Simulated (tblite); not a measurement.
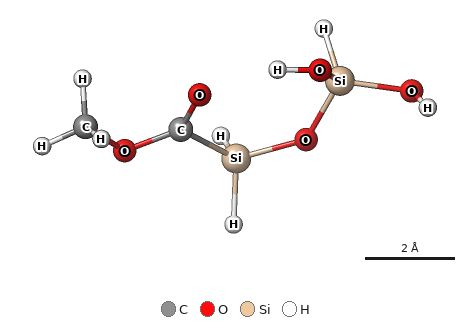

The structure as given in the input (ball-and-stick view, seen at a tilt).

## Geometry relaxation, with input and output: C2H8O5Si2

The run: geometry relaxation of C2H8O5Si2. Method and program: GFN2-xTB geometry optimisation, gas phase (tblite 0.8.0).

It belongs to a series of runs on one base structure; here: H on Si replaced by COOCH3.

Log
```
step      E/eV     max force
  0    -880.38163    1.943
  1    -880.54830    0.852
  2    -880.61377    0.585
  3    -880.63528    0.369
  4    -880.65967    0.371
  5    -880.67606    0.480
  6    -880.69591    0.414
  7    -880.70871    0.261
  8    -880.71542    0.204
  9    -880.71985    0.167
 10    -880.72379    0.151
 11    -880.72732    0.167
 12    -880.72990    0.127
 13    -880.73156    0.098
 14    -880.73291    0.084
 15    -880.73431    0.083
 16    -880.73561    0.084
 17    -880.73659    0.069
 18    -880.73738    0.082
 19    -880.73834    0.084
 20    -880.73978    0.125
 21    -880.74174    0.148
 22    -880.74384    0.111
 23    -880.74569    0.095
 24    -880.74735    0.093
 25    -880.74903    0.109
 26    -880.75088    0.122
 27    -880.75274    0.099
 28    -880.75456    0.100
 29    -880.75639    0.092
 30    -880.75810    0.100
 31    -880.75937    0.080
 32    -880.76015    0.058
 33    -880.76069    0.060
 34    -880.76131    0.066
 35    -880.76214    0.065
 36    -880.76301    0.059
 37    -880.76369    0.061
 38    -880.76417    0.063
 39    -880.76460    0.059
 40    -880.76504    0.048
 41    -880.76545    0.054
 42    -880.76582    0.054
 43    -880.76626    0.056
 44    -880.76673    0.060
 45    -880.76731    0.056
 46    -880.76772    0.047
 47    -880.76795    0.036
 48    -880.76814    0.038
 49    -880.76838    0.044
 50    -880.76866    0.040
 51    -880.76893    0.043
 52    -880.76917    0.035
 53    -880.76946    0.042
 54    -880.76985    0.053
 55    -880.77028    0.051
 56    -880.77059    0.043
 57    -880.77075    0.036
 58    -880.77083    0.034
 59    -880.77092    0.023
 60    -880.77106    0.021
 61    -880.77116    0.022
 62    -880.77127    0.023
 63    -880.77138    0.031
 64    -880.77149    0.027
 65    -880.77163    0.022
 66    -880.77180    0.028
 67    -880.77198    0.029
 68    -880.77211    0.037
 69    -880.77218    0.015
 70    -880.77222    0.014
 71    -880.77226    0.016
 72    -880.77230    0.023
 73    -880.77236    0.033
 74    -880.77243    0.030
 75    -880.77250    0.018
 76    -880.77254    0.014
 77    -880.77256    0.012
 78    -880.77258    0.015
 79    -880.77261    0.016
 80    -880.77264    0.014
 81    -880.77267    0.012
 82    -880.77268    0.011
 83    -880.77270    0.016
 84    -880.77274    0.018
 85    -880.77277    0.016
 86    -880.77279    0.007
```

Trajectory as extended XYZ (Å, eV, eV/Å), 13 of the 87 frames kept, from step=0 to step=86
```
17
Properties=species:S:1:pos:R:3:forces:R:3 step=0 energy=-880.38163
C     2.3884    1.8945    1.6026   -0.2930   0.3490  -0.0180
O     1.9512    1.6270    0.2566   -0.9420  -1.0030   0.9200
C     0.9104    0.7599    0.1836   -0.1170   0.1930  -0.4860
O     0.3278    0.2474    1.1226    0.7960   0.5200   0.4090
Si    0.2580    0.3333   -1.5662   -0.8370  -0.3240  -1.4830
O    -1.1733   -0.5236   -1.5643    1.6710   0.9630   0.2340
Si   -1.8312   -1.7138   -0.6426   -0.6080  -0.3060   0.8940
O    -3.2757   -2.1696   -1.2692    0.1290   0.8240   0.7130
O    -2.0963   -1.1489    0.8855    0.5980  -0.0210  -0.6360
H     1.5677    2.3682    2.1756    0.2890  -0.3390  -0.2140
H     3.2196    2.5906    1.5540    0.0620   0.0160  -0.2020
H     2.7107    0.9754    2.0966   -0.1480   0.0180  -0.0570
H     1.2672   -0.4690   -2.2995   -0.1970   0.0560   0.3690
H     0.0480    1.5725   -2.3748   -0.1600  -0.4350   0.4980
H    -0.9186   -2.8618   -0.5777   -0.3050   0.2190  -0.2440
H    -4.0389   -1.6857   -0.8987    0.6210  -0.5220  -0.4070
H    -1.3218   -0.7256    1.3061   -0.5590  -0.2100  -0.2910
17
Properties=species:S:1:pos:R:3:forces:R:3 step=7 energy=-880.70871
C     2.3632    1.8837    1.5834   -0.0020   0.0170   0.0250
O     1.9039    1.5819    0.2587   -0.0660  -0.0250   0.2510
C     0.8666    0.7473    0.1743    0.0650  -0.0700   0.0720
O     0.3604    0.2664    1.1727   -0.0600   0.0190  -0.1650
Si    0.2818    0.3401   -1.6287    0.0730   0.0680   0.0470
O    -1.0668   -0.5114   -1.4809    0.0230   0.0470  -0.0990
Si   -1.8044   -1.6926   -0.5990   -0.0930  -0.0910   0.1130
O    -3.2183   -2.1032   -1.2455   -0.0730   0.0210  -0.1420
O    -2.0864   -1.1322    0.8843    0.0830   0.0270   0.0940
H     1.5656    2.3399    2.1801    0.0270  -0.0260  -0.1730
H     3.1968    2.5735    1.4758   -0.0320  -0.0190  -0.0580
H     2.6859    0.9759    2.1031   -0.0260   0.0160  -0.1590
H     1.2951   -0.5042   -2.2687    0.0130   0.1120   0.0700
H    -0.0246    1.5846   -2.3408   -0.0260  -0.1570   0.1190
H    -0.9593   -2.8651   -0.6534   -0.0100  -0.0550  -0.0780
H    -4.0315   -1.7149   -0.9275    0.0870   0.0020  -0.0170
H    -1.3351   -0.6988    1.3024    0.0180   0.1160   0.1000
17
Properties=species:S:1:pos:R:3:forces:R:3 step=14 energy=-880.73291
C     2.3597    1.8827    1.5771   -0.0150  -0.0120  -0.0490
O     1.8907    1.5702    0.2639   -0.0130  -0.0270   0.0240
C     0.8622    0.7305    0.1814   -0.0170   0.0070   0.0220
O     0.3359    0.2575    1.1717    0.0360   0.0390   0.0430
Si    0.2898    0.3310   -1.6129    0.0170   0.0230  -0.0080
O    -1.0525   -0.5242   -1.4700   -0.0150   0.0070  -0.0820
Si   -1.8017   -1.6929   -0.5813   -0.0230  -0.0570   0.0370
O    -3.2031   -2.0754   -1.2740   -0.0250   0.0190  -0.0020
O    -2.0618   -1.1297    0.9057   -0.0150  -0.0260   0.0360
H     1.5569    2.3429    2.1600    0.0700  -0.0250  -0.0260
H     3.1913    2.5714    1.4468   -0.0370  -0.0280   0.0250
H     2.6840    0.9673    2.0793   -0.0070   0.0740   0.0010
H     1.3263   -0.4789   -2.2458    0.0620   0.0300  -0.0010
H    -0.0542    1.5652   -2.3059   -0.0170   0.0060   0.0170
H    -0.9801   -2.8778   -0.6913    0.0150  -0.0600   0.0180
H    -4.0188   -1.7131   -0.9389   -0.0230   0.0340  -0.0100
H    -1.3316   -0.6560    1.3242    0.0060  -0.0030  -0.0460
17
Properties=species:S:1:pos:R:3:forces:R:3 step=22 energy=-880.74384
C     2.3653    1.8832    1.5609   -0.0430   0.0020  -0.0460
O     1.8827    1.5506    0.2592    0.0400  -0.0640  -0.0150
C     0.8455    0.7188    0.2045   -0.0290   0.0830   0.0130
O     0.3246    0.2818    1.2145   -0.0340  -0.0230  -0.0630
Si    0.2869    0.3229   -1.5989   -0.0240   0.0070   0.1080
O    -1.0358   -0.5714   -1.4953    0.0590  -0.0430   0.0340
Si   -1.8054   -1.7194   -0.5853   -0.0370  -0.0450   0.0050
O    -3.2211   -2.0501   -1.2797    0.0110  -0.0180   0.0180
O    -2.0401   -1.1585    0.9088    0.0330   0.0430  -0.0900
H     1.5617    2.3445    2.1379    0.0450   0.0370   0.0410
H     3.1919    2.5741    1.4141   -0.0300  -0.0360   0.0300
H     2.6913    0.9777    2.0784    0.0300   0.0520  -0.0140
H     1.3864   -0.4120   -2.2176   -0.0010  -0.0160  -0.0220
H    -0.0883    1.5613   -2.2670   -0.0160   0.0150   0.0050
H    -1.0012   -2.9234   -0.6822   -0.0690   0.0300  -0.0110
H    -4.0332   -1.6673   -0.9560    0.0500   0.0210   0.0020
H    -1.3181   -0.6421    1.2937    0.0150  -0.0460   0.0040
17
Properties=species:S:1:pos:R:3:forces:R:3 step=29 energy=-880.75639
C     2.3730    1.8872    1.5428    0.0340   0.0230   0.0270
O     1.8814    1.5099    0.2610   -0.0250   0.0650   0.0080
C     0.8096    0.7249    0.2335    0.0550  -0.0200   0.0310
O     0.2790    0.3209    1.2519   -0.0340   0.0260  -0.0160
Si    0.2840    0.3228   -1.5680   -0.0620  -0.0510   0.0350
O    -0.9641   -0.6726   -1.5072   -0.0300  -0.0360  -0.0370
Si   -1.8171   -1.7644   -0.6016    0.0030  -0.0350   0.0470
O    -3.2514   -2.0425   -1.2846    0.0600   0.0470   0.0500
O    -2.0159   -1.1602    0.8791    0.0080   0.0020  -0.0390
H     1.5836    2.3673    2.1226   -0.0250   0.0060   0.0150
H     3.1925    2.5756    1.3676    0.0570   0.0470  -0.0140
H     2.7207    1.0067    2.0819    0.0190  -0.0530   0.0530
H     1.4381   -0.3217   -2.1794    0.0330  -0.0490  -0.0700
H    -0.1494    1.5572   -2.2038   -0.0440   0.0570  -0.0380
H    -1.0679   -3.0022   -0.6831   -0.0610  -0.0040  -0.0230
H    -4.0285   -1.5808   -0.9756    0.0410  -0.0040  -0.0260
H    -1.2747   -0.6574    1.2527   -0.0300  -0.0200  -0.0040
17
Properties=species:S:1:pos:R:3:forces:R:3 step=36 energy=-880.76301
C     2.3850    1.8978    1.5499    0.0050  -0.0090  -0.0040
O     1.8825    1.5112    0.2739   -0.0280   0.0210  -0.0470
C     0.8044    0.7351    0.2442    0.0030  -0.0450  -0.0170
O     0.2559    0.3466    1.2595    0.0210   0.0240   0.0060
Si    0.2773    0.3153   -1.5601    0.0220  -0.0150  -0.0380
O    -0.9341   -0.7272   -1.5231    0.0360   0.0090   0.0440
Si   -1.8112   -1.7878   -0.6020   -0.0240   0.0120  -0.0220
O    -3.2503   -2.0347   -1.2795   -0.0330  -0.0100  -0.0310
O    -2.0088   -1.1594    0.8658    0.0150  -0.0300   0.0260
H     1.5996    2.3803    2.1329   -0.0100   0.0300   0.0110
H     3.2048    2.5825    1.3547    0.0130   0.0300   0.0290
H     2.7369    1.0213    2.0941    0.0210  -0.0410   0.0300
H     1.4410   -0.3032   -2.1939   -0.0440   0.0200   0.0030
H    -0.1922    1.5506   -2.1816   -0.0150  -0.0260   0.0020
H    -1.1191   -3.0541   -0.6955    0.0180  -0.0180   0.0110
H    -4.0131   -1.5379   -0.9938    0.0040   0.0210  -0.0140
H    -1.2656   -0.6654    1.2446   -0.0050   0.0250   0.0110
17
Properties=species:S:1:pos:R:3:forces:R:3 step=43 energy=-880.76626
C     2.3913    1.9033    1.5516    0.0090   0.0200   0.0110
O     1.8835    1.5170    0.2765    0.0220  -0.0190  -0.0090
C     0.8066    0.7384    0.2492   -0.0190   0.0250  -0.0150
O     0.2496    0.3680    1.2664    0.0120  -0.0200  -0.0090
Si    0.2775    0.3091   -1.5542    0.0080  -0.0060  -0.0260
O    -0.9002   -0.7698   -1.5106    0.0020   0.0080   0.0140
Si   -1.8151   -1.8090   -0.6043    0.0050   0.0080   0.0180
O    -3.2576   -2.0243   -1.2882    0.0040   0.0160  -0.0010
O    -1.9928   -1.1815    0.8664   -0.0370   0.0010   0.0420
H     1.6134    2.3936    2.1377   -0.0460   0.0000   0.0070
H     3.2098    2.5896    1.3563    0.0360   0.0150  -0.0040
H     2.7464    1.0289    2.0995   -0.0100  -0.0190  -0.0120
H     1.4391   -0.2834   -2.2123   -0.0170   0.0260   0.0110
H    -0.2367    1.5334   -2.1645    0.0040  -0.0230   0.0100
H    -1.1531   -3.0905   -0.6979    0.0180  -0.0270   0.0030
H    -4.0036   -1.4932   -1.0197   -0.0040   0.0140  -0.0210
H    -1.2653   -0.6586    1.2380    0.0140  -0.0200  -0.0180
17
Properties=species:S:1:pos:R:3:forces:R:3 step=50 energy=-880.76866
C     2.3954    1.9102    1.5526   -0.0020  -0.0040   0.0050
O     1.8916    1.5229    0.2740    0.0150  -0.0030   0.0330
C     0.8122    0.7473    0.2450    0.0050   0.0080   0.0050
O     0.2512    0.3763    1.2598    0.0100  -0.0100   0.0130
Si    0.2753    0.3041   -1.5500   -0.0160   0.0180  -0.0290
O    -0.8743   -0.8020   -1.4840   -0.0050  -0.0130  -0.0010
Si   -1.8185   -1.8272   -0.5917    0.0100   0.0020  -0.0080
O    -3.2568   -2.0063   -1.2947   -0.0020  -0.0110  -0.0020
O    -1.9927   -1.2000    0.8804    0.0050   0.0050   0.0010
H     1.6111    2.3985    2.1354    0.0160  -0.0150  -0.0210
H     3.2185    2.5952    1.3630   -0.0320  -0.0170  -0.0010
H     2.7468    1.0322    2.0998   -0.0240   0.0210  -0.0210
H     1.4370   -0.2580   -2.2272    0.0240  -0.0060  -0.0100
H    -0.2741    1.5149   -2.1533   -0.0080   0.0100  -0.0060
H    -1.1754   -3.1201   -0.6936   -0.0180   0.0140   0.0150
H    -3.9937   -1.4489   -1.0553    0.0150   0.0110  -0.0100
H    -1.2606   -0.6684    1.2300    0.0060  -0.0100   0.0380
17
Properties=species:S:1:pos:R:3:forces:R:3 step=57 energy=-880.77075
C     2.3924    1.9115    1.5510   -0.0060  -0.0020  -0.0080
O     1.8996    1.5262    0.2684   -0.0180   0.0020   0.0030
C     0.8191    0.7516    0.2366    0.0010  -0.0200   0.0080
O     0.2641    0.3749    1.2528   -0.0100  -0.0130   0.0030
Si    0.2707    0.3056   -1.5559    0.0160   0.0120   0.0220
O    -0.8468   -0.8318   -1.4676   -0.0010  -0.0050  -0.0120
Si   -1.8176   -1.8344   -0.5789    0.0140   0.0010   0.0070
O    -3.2508   -1.9939   -1.2973    0.0260  -0.0070   0.0150
O    -1.9880   -1.2096    0.8952   -0.0050   0.0060  -0.0040
H     1.6022    2.3981    2.1262    0.0090   0.0020  -0.0070
H     3.2157    2.5966    1.3674   -0.0050  -0.0040   0.0100
H     2.7365    1.0331    2.1008   -0.0030   0.0060  -0.0120
H     1.4414   -0.2280   -2.2427   -0.0110  -0.0020  -0.0140
H    -0.3153    1.5048   -2.1505    0.0010  -0.0030   0.0000
H    -1.2088   -3.1427   -0.6734    0.0130  -0.0010   0.0050
H    -3.9686   -1.3970   -1.1023   -0.0210   0.0290  -0.0040
H    -1.2527   -0.6940    1.2601    0.0000  -0.0010  -0.0110
17
Properties=species:S:1:pos:R:3:forces:R:3 step=64 energy=-880.77149
C     2.3888    1.9125    1.5478   -0.0060  -0.0030   0.0010
O     1.8932    1.5251    0.2677   -0.0090   0.0080  -0.0070
C     0.8170    0.7444    0.2400    0.0000   0.0060  -0.0110
O     0.2647    0.3658    1.2568    0.0180  -0.0050  -0.0060
Si    0.2706    0.3048   -1.5544   -0.0050  -0.0150   0.0150
O    -0.8320   -0.8473   -1.4665   -0.0040  -0.0060  -0.0080
Si   -1.8126   -1.8374   -0.5743   -0.0170  -0.0040   0.0080
O    -3.2480   -1.9860   -1.2902   -0.0090   0.0010  -0.0070
O    -1.9846   -1.2089    0.8975   -0.0020   0.0050   0.0040
H     1.5999    2.4021    2.1214   -0.0020  -0.0050   0.0150
H     3.2134    2.5967    1.3675   -0.0010  -0.0040  -0.0190
H     2.7321    1.0331    2.0953   -0.0030   0.0010   0.0200
H     1.4401   -0.2142   -2.2542   -0.0050   0.0000  -0.0040
H    -0.3309    1.4990   -2.1436    0.0040   0.0050   0.0080
H    -1.2159   -3.1518   -0.6631    0.0080   0.0080   0.0000
H    -3.9557   -1.3670   -1.1246    0.0270   0.0000   0.0010
H    -1.2472   -0.7001    1.2671    0.0050   0.0080  -0.0110
17
Properties=species:S:1:pos:R:3:forces:R:3 step=72 energy=-880.77230
C     2.3825    1.9130    1.5465   -0.0020   0.0020   0.0000
O     1.8832    1.5295    0.2667    0.0000   0.0000  -0.0050
C     0.8165    0.7367    0.2401    0.0030   0.0000  -0.0040
O     0.2748    0.3478    1.2588    0.0070  -0.0090  -0.0060
Si    0.2674    0.2996   -1.5537   -0.0030  -0.0060   0.0060
O    -0.8272   -0.8599   -1.4678    0.0020   0.0090   0.0020
Si   -1.8117   -1.8396   -0.5674   -0.0030  -0.0030  -0.0040
O    -3.2458   -1.9839   -1.2866   -0.0160   0.0150   0.0070
O    -1.9828   -1.2020    0.9006    0.0030   0.0040  -0.0100
H     1.5976    2.4040    2.1244   -0.0050   0.0080   0.0010
H     3.2082    2.5939    1.3603    0.0050   0.0030   0.0050
H     2.7235    1.0330    2.0947    0.0050  -0.0030   0.0010
H     1.4338   -0.2080   -2.2665   -0.0010  -0.0040   0.0060
H    -0.3381    1.4968   -2.1326   -0.0060   0.0080   0.0040
H    -1.2130   -3.1526   -0.6526   -0.0040  -0.0100   0.0070
H    -3.9358   -1.3397   -1.1420    0.0140  -0.0170  -0.0070
H    -1.2402   -0.6977    1.2672    0.0020   0.0030  -0.0040
17
Properties=species:S:1:pos:R:3:forces:R:3 step=79 energy=-880.77261
C     2.3794    1.9155    1.5464    0.0000   0.0030  -0.0010
O     1.8801    1.5354    0.2655    0.0010   0.0010  -0.0070
C     0.8213    0.7321    0.2380    0.0010  -0.0020   0.0020
O     0.2888    0.3306    1.2568    0.0040  -0.0030   0.0050
Si    0.2637    0.2988   -1.5536    0.0010  -0.0070   0.0020
O    -0.8227   -0.8682   -1.4663    0.0010  -0.0030   0.0020
Si   -1.8111   -1.8433   -0.5641   -0.0030   0.0050   0.0000
O    -3.2453   -1.9820   -1.2840    0.0090  -0.0120  -0.0030
O    -1.9803   -1.1973    0.9002    0.0010   0.0030  -0.0020
H     1.5952    2.4083    2.1238   -0.0050   0.0040   0.0040
H     3.2070    2.5947    1.3629    0.0060   0.0040  -0.0010
H     2.7177    1.0339    2.0936    0.0010  -0.0040   0.0020
H     1.4282   -0.2048   -2.2724   -0.0020   0.0040   0.0000
H    -0.3518    1.4966   -2.1219    0.0010  -0.0020   0.0030
H    -1.2215   -3.1614   -0.6388   -0.0040   0.0050  -0.0040
H    -3.9219   -1.3202   -1.1616   -0.0160   0.0030  -0.0020
H    -1.2337   -0.6979    1.2654    0.0040   0.0000   0.0010
17
Properties=species:S:1:pos:R:3:forces:R:3 step=86 energy=-880.77279
C     2.3789    1.9185    1.5459    0.0020  -0.0030   0.0020
O     1.8785    1.5381    0.2652   -0.0010   0.0000   0.0050
C     0.8251    0.7277    0.2405   -0.0010   0.0010   0.0000
O     0.2994    0.3214    1.2610    0.0010  -0.0030  -0.0020
Si    0.2634    0.2966   -1.5504    0.0030   0.0040  -0.0030
O    -0.8228   -0.8708   -1.4684   -0.0010   0.0010  -0.0010
Si   -1.8141   -1.8414   -0.5646    0.0010  -0.0020   0.0000
O    -3.2477   -1.9856   -1.2842   -0.0030   0.0050   0.0000
O    -1.9794   -1.1886    0.8969   -0.0030   0.0000   0.0020
H     1.5951    2.4118    2.1239    0.0060   0.0020  -0.0040
H     3.2084    2.5960    1.3626   -0.0060   0.0020  -0.0020
H     2.7160    1.0359    2.0928    0.0000   0.0010   0.0020
H     1.4272   -0.2041   -2.2716    0.0030   0.0010  -0.0040
H    -0.3525    1.4967   -2.1137    0.0020  -0.0020   0.0020
H    -1.2265   -3.1602   -0.6389    0.0000  -0.0010   0.0010
H    -3.9279   -1.3260   -1.1679    0.0000  -0.0030  -0.0010
H    -1.2280   -0.6951    1.2610   -0.0030  -0.0020   0.0010
```

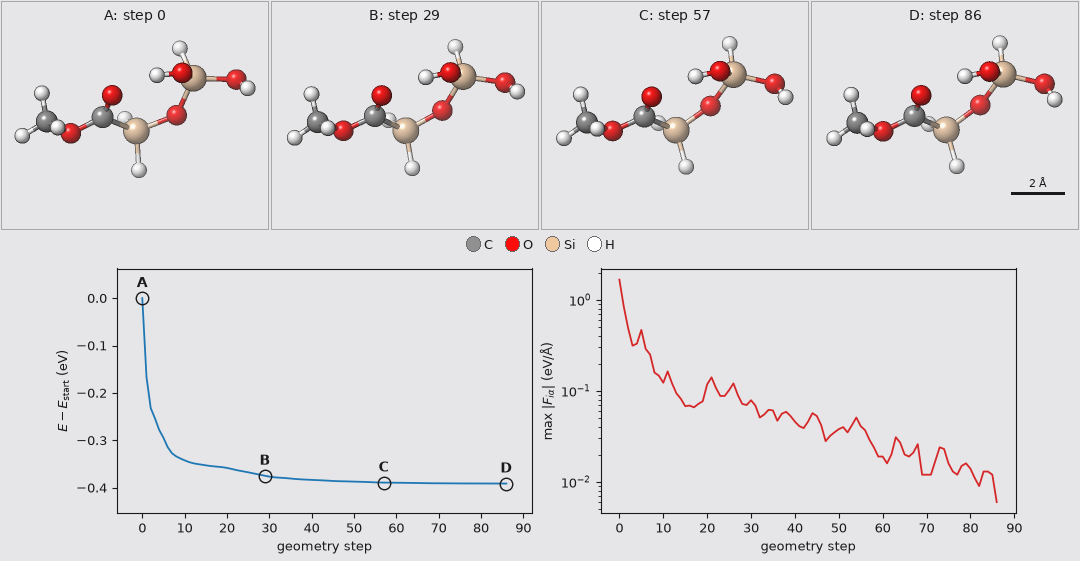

Frames of the relaxation (ball-and-stick view, seen at a tilt) above the curves, on which the letters mark them (steps are counted from 0).

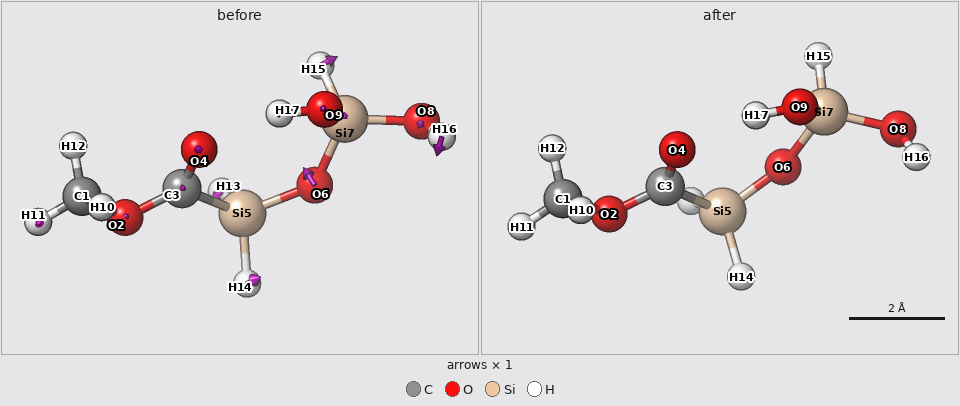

Before (left) and after (right) the relaxation, at one scale (ball-and-stick view, seen at a tilt). The pink arrows give the displacements, at true length. After 86 geometry steps the energy has fallen by 0.391 eV. The largest force component goes from 1.7 to 0.006 eV/Å. The atom that moves furthest after the best rigid fit is O6 (0.50 Å). By element the largest moves are O 0.50 Å, H 0.48 Å, Si 0.15 Å, C 0.11 Å. Among the contacts that change: Si5–O6 1.668 → 1.597 Å, Si7–O9 1.651 → 1.609 Å, Si5–H14 1.495 → 1.462 Å, Si7–O8 1.639 → 1.611 Å. Among the angles that change: Si5–O6–Si7 135.8° → 149.8°, H13–Si5–H14 106.1° → 115.3°, O4–C3–Si5 116.6° → 125.4°. (Atoms are counted from 1 in the order of the input.)

This output came from the following input.

Input file
```
{"job": {"kind": "relax", "xc": "GFN2-xTB", "basis": "xTB"}, "charge": 0, "multiplicity": 1}
C      2.388400     1.894500     1.602600
O      1.951200     1.627000     0.256600
C      0.910400     0.759900     0.183600
O      0.327800     0.247400     1.122600
Si     0.258000     0.333300    -1.566200
O     -1.173300    -0.523600    -1.564300
Si    -1.831200    -1.713800    -0.642600
O     -3.275700    -2.169600    -1.269200
O     -2.096300    -1.148900     0.885500
H      1.567700     2.368200     2.175600
H      3.219600     2.590600     1.554000
H      2.710700     0.975400     2.096600
H      1.267200    -0.469000    -2.299500
H      0.048000     1.572500    -2.374800
H     -0.918600    -2.861800    -0.577700
H     -4.038900    -1.685700    -0.898700
H     -1.321800    -0.725600     1.306100
```

The first line tells a small driver script what to run in tblite; the rest is the geometry in Å.

Launch command:
```bash
OMP_NUM_THREADS=1 python <driver script> task.json out
```

Key numbers

| quantity | value |
| --- | --- |
| outcome | converged |
| total energy | −880.7728 eV |
| hardware | 1 CPU thread, shared host |
| wall time | 1.2 s |
| peak memory | 0.18 GiB |

Hardware used: one thread of Arm Neoverse N1. The machine was shared with other jobs.
